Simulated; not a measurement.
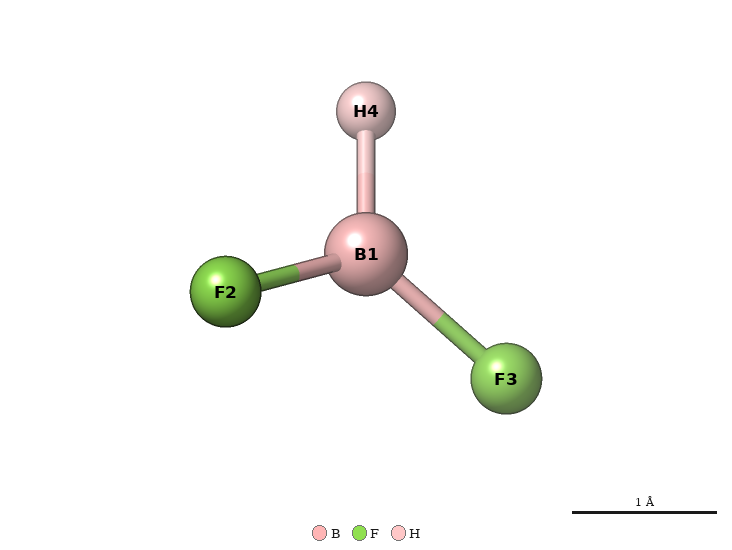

Orthographic view. Depth is shown by fading: the farther an atom, the more it takes the colour of the background. The computed structure is the end point of a PBE0-D4/def2-TZVP optimisation.

Write a Z-matrix (Å, degrees) in the order of the atom numbers, with these reference atoms: 2 to 1; 3 to 1, 2; 4 to 1, 2, 3.

```
B  
F    1   1.313
F    1   1.313   2   118.1
H    1   1.191   2   121.0   3   180.0
```

Cost: the PBE0-D4/def2-TZVP relaxation behind this (4 atoms in its input) took 3 s of wall time on 4 threads of Arm Neoverse V1. The host was shared, and the program was a development build.
